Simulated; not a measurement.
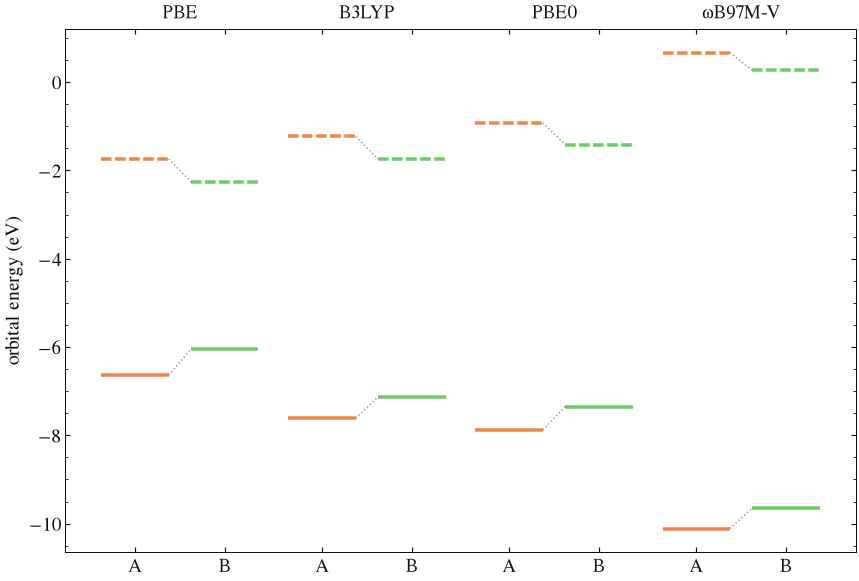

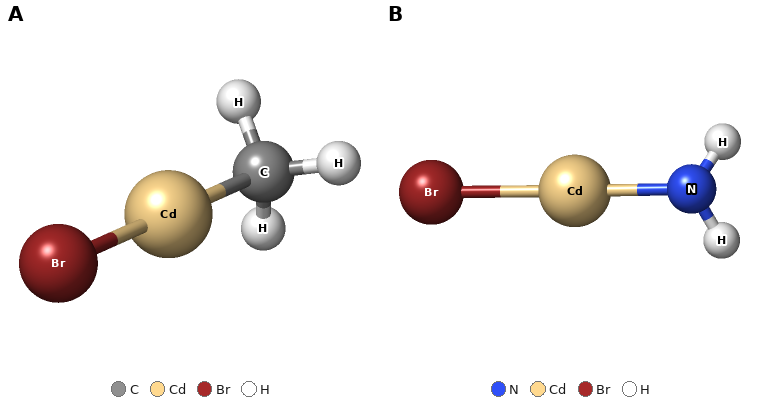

One change: A, CH₃BrCd (SMILES [CH3][Cd][Br]), becomes B, CdNH₂Br (SMILES [NH2][Cd][Br]). CH₃ on Cd is replaced by NH₂. HOMO (solid) and LUMO (dashed) computed in def2-TZVPP at PBE0-D4/def2-TZVP geometries, both minima by their frequencies, gas phase. Empty levels above zero depend strongly on the basis.

### What does the change do to HOMO and LUMO?

PBE: the HOMO rises by 0.60 eV, the LUMO falls by 0.52 eV, and the separation goes from 4.90 to 3.78 eV. B3LYP: the HOMO rises by 0.49 eV, the LUMO falls by 0.51 eV, and the separation goes from 6.38 to 5.38 eV. PBE0: the HOMO rises by 0.53 eV, the LUMO falls by 0.50 eV, and the separation goes from 6.96 to 5.93 eV. ωB97M-V: the HOMO rises by 0.47 eV, the LUMO falls by 0.40 eV, and the separation goes from 10.78 to 9.91 eV.

### Do the functionals agree on the effect?

They agree on the direction for both levels; the HOMO shift lies between 0.47 and 0.60 eV and the LUMO shift between −0.52 and −0.40 eV, while the separations themselves differ by up to 6.1 eV between functionals.

Caveats: core potentials past krypton.
